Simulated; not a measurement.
# HfSn3Au: one candidate of a structure search, part 3 of 3

Aim: relax a trial structure of HfSn3Au and see where it ends.

DFT PBE, scalar-relativistic, plane waves, PAW. Earlier steps stand in the parts before.

## 4. Final relaxation

The end of the coarse run is made exact in the group found at a tolerance of 0.06 Å and reduced to its primitive cell.

The input, input.yaml:

```yaml
crystal:
  lattice:
    - [5.3010592187, 0.0, 0.0]
    - [0.0, 5.3010592187, 0.0]
    - [0.0, 0.0, 5.3010592187]
  atoms:
    - { symbol: Hf, position: [0.0, 0.0, 0.0] }
    - { symbol: Sn, position: [0.5, 0.5, 0.0] }
    - { symbol: Sn, position: [0.0, 0.5, 0.5] }
    - { symbol: Sn, position: [0.5, 0.0, 0.5] }
    - { symbol: Au, position: [0.5, 0.5, 0.5] }
basis:
  ecutwfc: 420
kpoints:
  mp_grid: { grid: [8, 8, 8] }
hamiltonian:
  xc: pbe
scf:
  occupations: { method: gaussian, width: 0.1 }
output:
  forces: true
  stress: true
  eigenvalues: true
  write_density: true
  write_potential: true
  elf: true
  volumetric_format: npy
relax:
  adjacent_minimum: "off"
  f_tol: 0.01
  max_steps: 80
  cell: { stress_tol: 0.05 }
```

Command:

```bash
dft run input.yaml --threads 1 --pin off --max-ram 2048MiB --backend cpu --events-out ev --progress --plain --runs-dir out
```

What it wrote (excerpt; [...] marks lines left out):

```text
Warning: RAYON_NUM_THREADS=1 ignored (pool sized by the plan → 1); use --threads N
[...]
Pseudopotentials: kind: paw
Pseudopotential: Hf, paw, valence charge 26, recommended cutoff 420 eV (normal), Hf.paw
Pseudopotential: Sn, paw, valence charge 14, recommended cutoff 420 eV (normal), Sn.paw
Pseudopotential: Au, paw, valence charge 19, recommended cutoff 420 eV (normal), Au.paw
Functional definition: PBE
[...]
Crystal: 5 atoms, lattice volume = 148.966 Å³
[...]
  cell:  # Å, volume = 148.5207 Å³
    - [5.295768306945147, 4.814824860968089e-35, 3.209883240645393e-35]
    - [4.814824860968089e-35, 5.295768306945147, 0.0]
    - [3.209883240645393e-35, 0.0, 5.295768306945147]
  atoms:
    - { symbol: Hf, position: [-1.0293794662485137e-35, 9.082759996310413e-36, 6.055173330873609e-37] }
    - { symbol: Sn, position: [0.5, 0.5, -4.6927593314270466e-36] }
    - { symbol: Sn, position: [-3.481724665252326e-36, 0.5, 0.5] }
    - { symbol: Sn, position: [0.5, -3.7844833317960044e-36, 0.5] }
    - { symbol: Au, position: [0.5, 0.5, 0.5] }
```

Wall time 47 s (1 thread of Arm Neoverse V2, shared host); peak memory 0.54 GiB.

Relaxation path:

| step | energy from step 1 (eV/cell) | largest force component (eV/Å) | pressure (GPa) | volume (Å³) |
| --- | --- | --- | --- | --- |
| 1 | 0.0000 | 0.0000 | -0.12 | 148.97 |
| 2 | -0.0002 | 0.0000 | 0.04 | 148.52 |
| 3 | -0.0001 | 0.0000 | 0.04 | 148.52 |

Step 1 is the start. Step 3 repeats the geometry before it on a plane-wave basis chosen anew for that cell, so its energy need not be comparable with the rows above.

|  | before | after | change |
| --- | --- | --- | --- |
| a (Å) | 5.301 | 5.296 | -0.1 % |
| b (Å) | 5.301 | 5.296 | -0.1 % |
| c (Å) | 5.301 | 5.296 | -0.1 % |
| volume (Å³/atom) | 29.79 | 29.70 | -0.3 % |
| shortest distance (Å) | 2.651 | 2.648 | -0.1 % |
| space group (0.01 Å) | Pm-3m | Pm-3m | same |

The run keeps the 48 symmetry operations of the start, so it could not have lowered the symmetry.

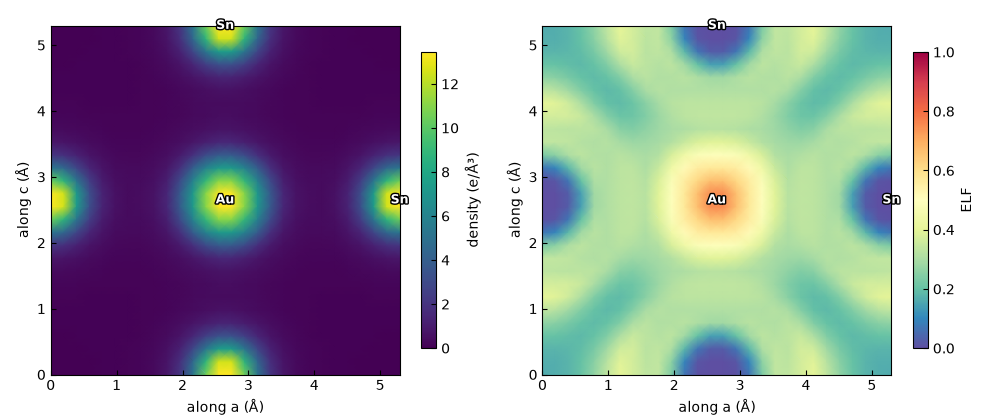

Density (left) and ELF (right) in a lattice plane of the grid's cell (edges 5.30 and 5.30 Å, at 0.500 of the third edge), which holds Sn and Au. Only atoms in the plane are labelled; the density scale stops at 13.45 e/Å³. Both are smooth fields of the valence electrons: close to the nuclei they are not physical.

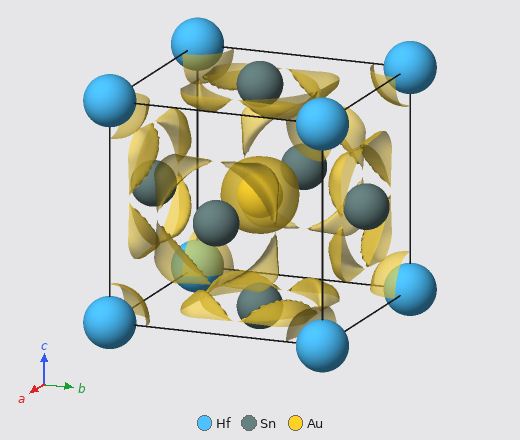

Surface of ELF = 0.40, drawn in one cell.

Outside the cores ELF peaks at 0.46 beside Sn, off the lines to its neighbours, 1.5 Å from Sn.

## 5. What came out

The summary covers parts 1 to 3. Changes of volume or cell count from the first structure of part 1.

| quantity | value |
| --- | --- |
| symmetry at the end (tolerance 0.05 Å) | space group Pm-3m (No. 221) |
| conventional cell | a = 5.296 Å, b = 5.296 Å, c = 5.296 Å, α = 90.00°, β = 90.00°, γ = 90.00° |
| volume | 29.70 Å³/atom |
| energy over the elements, grey Sn | +0.69 eV/atom |
| gap on the mesh | none (metal) |

The space group Pm-3m (No. 221) is kept, and the volume per atom grows by 47.5 % from the first guess. With a positive formation energy it can't be a ground state. No finished test with a distortion of lower symmetry is shown, so the end may be a saddle point. The runs treat Au, Hf without spin-orbit coupling.
